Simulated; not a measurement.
# Single-point calculation, with input and output: NaCl

System: NaCl.
Method: B2PLYP/def2-SVP, RKS.

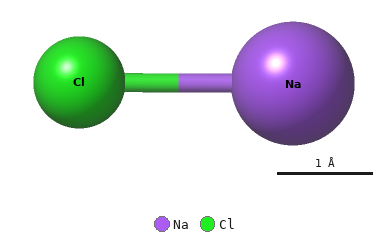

**Figure 1.** The input geometry (ball-and-stick view, seen on its broad side). Sticks mark near contacts. Bond lengths as drawn: Cl–Na 2.25 Å.

**Input file**
```yaml
basis:
  gaussian:
    orbitals: def2-SVP
    ghost_atoms: [{symbol: N, position_ang: [0.379730, -0.567140, -0.733690]}, {symbol: N, position_ang: [1.393300, -0.329470, -1.075240]}]
crystal:
  periodic: [false, false, false]
  atoms:
    - {symbol: Na, position_ang: [-1.556900, -0.358160, 0.499220]}
    - {symbol: Cl, position_ang: [-0.216130, 1.254780, 1.309710]}
hamiltonian:
  xc: {name: B2PLYP}
correlation:
  frozen_orbitals: {Cl: 5, Na: 1}
```

Machine: 1 thread of Intel Xeon @ 2.50GHz (Skylake/Cascade Lake), 189 GiB of memory available, shared host.

Launched with:
```bash
dft run run.yaml --threads 1 --pin off --max-ram 2610MiB --events-out events.jsonl --progress --plain --runs-dir runs
```

**The program's output**
```
Functional definition: B2PLYP
  name "B2PLYP"
  parameter a = 0.53
  parameter c = 0.27
  exchange = (1 - a)*b88_x + a*exact_x
  correlation = (1 - c)*lyp_c + c*(mp2_os + mp2_ss)
443 factors; integrals over basis functions are off by at most 1.1e-3 eV
mean field evaluation 1: about -16925.5498 eV, gradient 1.8e1 eV
mean field evaluation 2: about -16925.5594 eV, gradient 1.8e1 eV
mean field evaluation 4: about -16926.6359 eV, gradient 4.1e-1 eV
mean field evaluation 8: about -16926.6366 eV, gradient 1.8e-3 eV
mean field -16926.63657008 eV, -622.0424206640 hartree, gradient 4.1e-6 eV, S^2 0.000000; 0 other end points of the search recorded, 0 dependent functions left out
6 core orbitals not correlated: weight in the atoms' cores, before any rotation towards them, 1.000 or more for the frozen orbitals, at most 0.000 for the correlated occupied ones
reference -16926.63672369 eV, -622.0424263091 hartree; 8, 8 occupied and 47, 47 virtual orbitals, 443 factors
second order -4.62499387 eV of doubles, -0.00000000 eV of singles
Total energy: -16927.88547204 eV, -622.0883169644 hartree
```

**Key numbers**

- outcome: converged
- total energy: −622.088317 hartree
- SCF energy: −622.042426 hartree
- basis functions: 61
- SCF solution under orbital rotations: stable
- wall time: 3.3 s
- peak memory: 0.11 GiB
